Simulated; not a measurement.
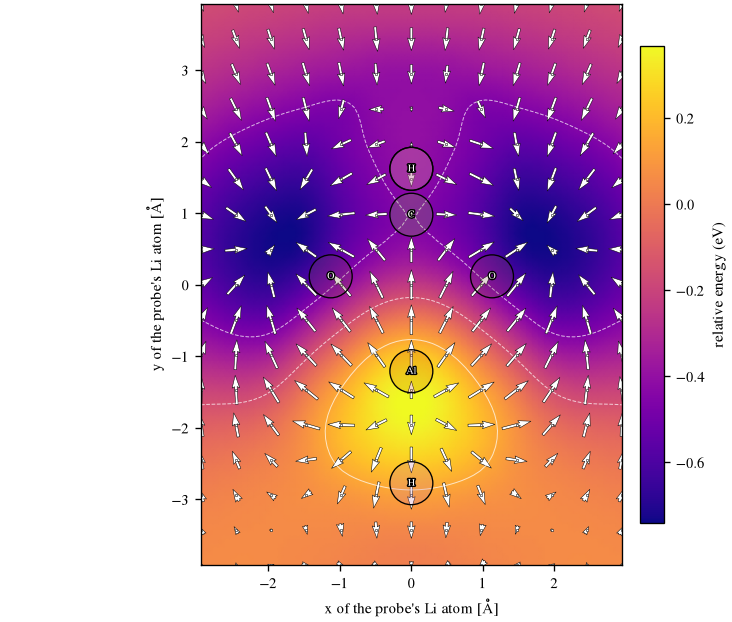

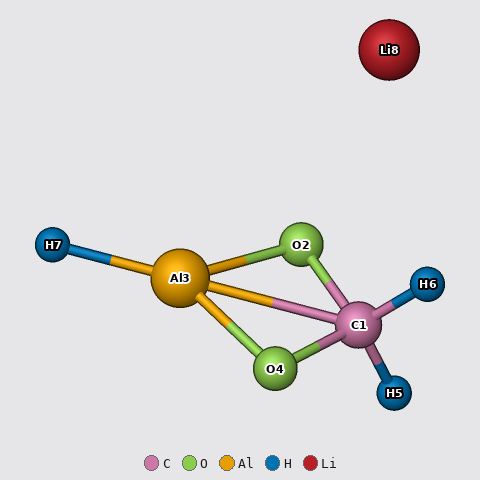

Energy landscape of CH₃AlO₂ (SMILES C1[O][AlH][O]1) with the probe Li+. The probe is moved over a plane parallel to the molecule's main plane, 2.60 Å above it. Coordinates scanned: (1) x of the probe's Li atom; (2) y of the probe's Li atom. Nothing is relaxed (molecule and probe rigid). Grid: 13 × 17 points; 119 points were computed and 102 follow by symmetry. Points are written as (first, second). All energies are given in eV relative to molecule and probe far apart, each relaxed in its own basis (no counterpoise correction). The calculation used RKS PBE0-D4/def2-SVP.

In the figure: a smooth colour map with a few white contour lines, dots at the grid points, arrows along the force (downhill), their lengths compressed, labelled circles for the molecule's atoms, projected on the plane. Between grid points the surface is interpolated. The second picture is the structure at the lowest point.

What does the map say about the system?

Answer. The lowest grid point is at (−1.96 Å, 0.49 Å) [nearest 1 O at 2.76 Å and 1 H at 2.83 Å], −0.73 eV from molecule and probe far apart, each relaxed in its own basis (no counterpoise correction); the map holds 2 wells of about this depth. It is the only kind of minimum in the scanned range. The highest grid point, (0.00 Å, −1.47 Å) [nearest 1 Al at 2.61 Å], lies 1.10 eV above the lowest. On the interpolated surface the easiest way out of the lowest well to a well of about the same depth near (1.96 Å, 0.49 Å) [nearest 1 O at 2.76 Å and 1 H at 2.83 Å] passes a barrier of about 0.29 eV. Fitted over the points near the minimum, the curvatures are about 0.29 and 0.56 eV/Å² along the soft and the stiff direction.

Time for the 119 points that were run: 7.6 min on 1 thread of Arm Neoverse V1 (shared host).
